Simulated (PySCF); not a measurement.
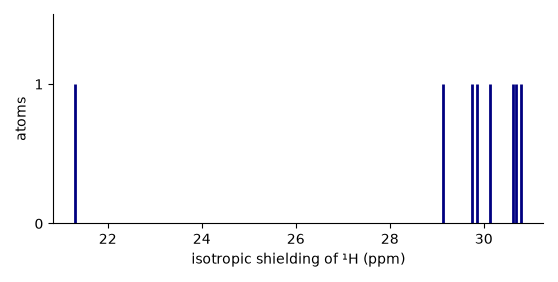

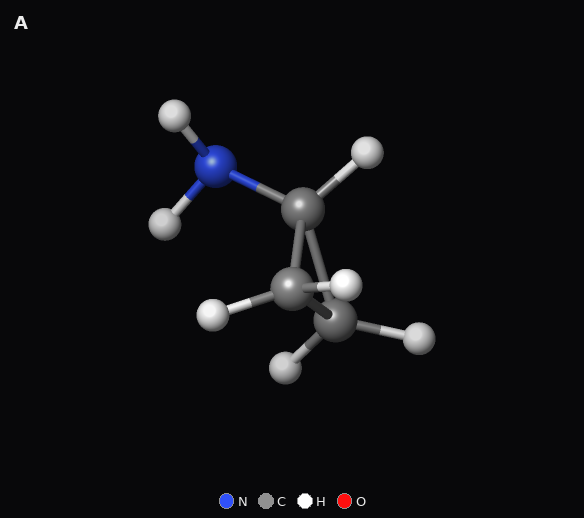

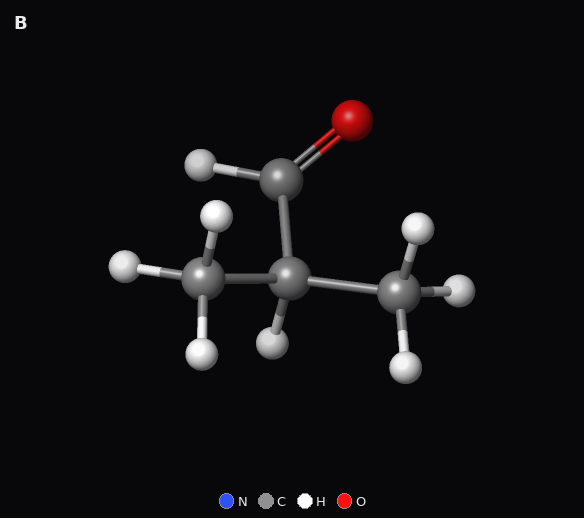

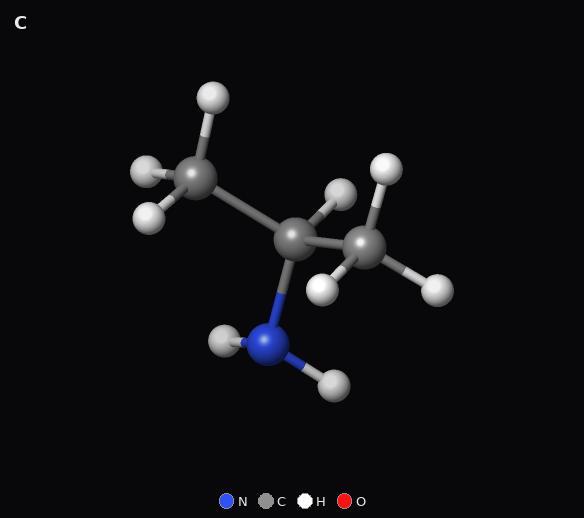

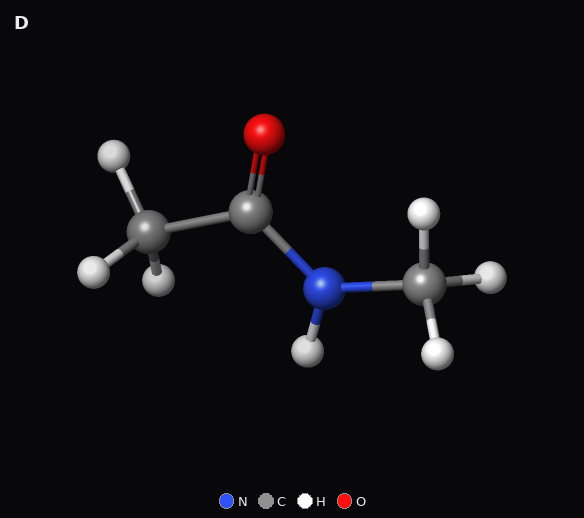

The sticks are computed shieldings of one of the molecules, for one fixed geometry (PBE0-D3(BJ)/def2-SVP) with near-equal lines merged to their mean. Low shielding means a high chemical shift. Method: GIAO PBE0/IGLO-III NMR shielding, non-relativistic, gas phase (PySCF 2.14.0).

> Which molecule gives this pattern?

B, `CC(C)C=O`. Its 8 H atoms give lines at 21.31, 29.13, 29.76, 29.86, 30.13, 30.62, 30.68, 30.79 ppm.

Time and hardware: 4 timed runs behind this (PBE0/IGLO-III NMR shielding; inputs of 11 to 13 atoms) needed 14 to 28 s of wall time each, on one thread of Arm Neoverse V1. The hosts were shared with other jobs.
